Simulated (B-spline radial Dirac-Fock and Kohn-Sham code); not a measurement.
Californium (Z = 98). Level of theory: a Dirac–Hartree–Slater potential of the neutral atom, no hole, surface-current nucleus; calculated with a B-spline radial code.

What should this plot look like? Internal conversion coefficients by shell for magnetic multipoles at a transition energy of 52.6 keV (K and L shells).

The shells shown sum to 42.6 (M1), 1610 (M2), 74500 (M3), 2.09 × 10⁶ (M4), 3.98 × 10⁷ (M5). The largest bar is L1 for M1, L1 for M2, L3 for M3, L3 for M4, L3 for M5. The K shell is closed at this energy.

Here it is:

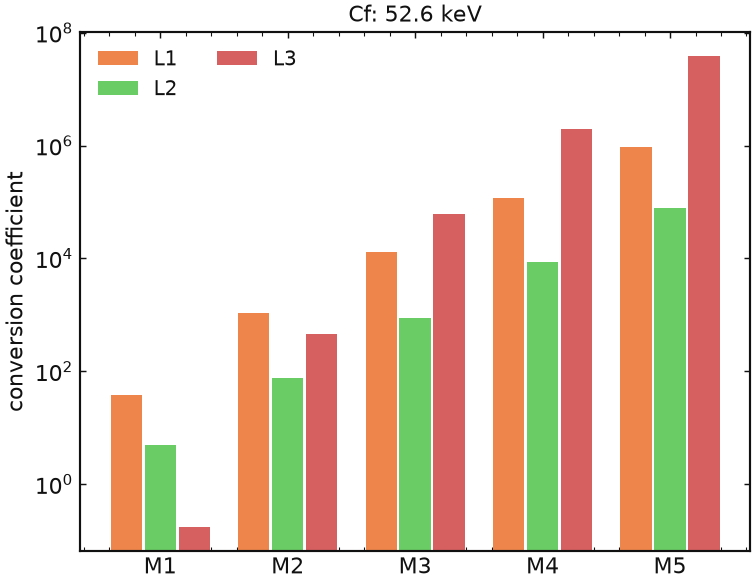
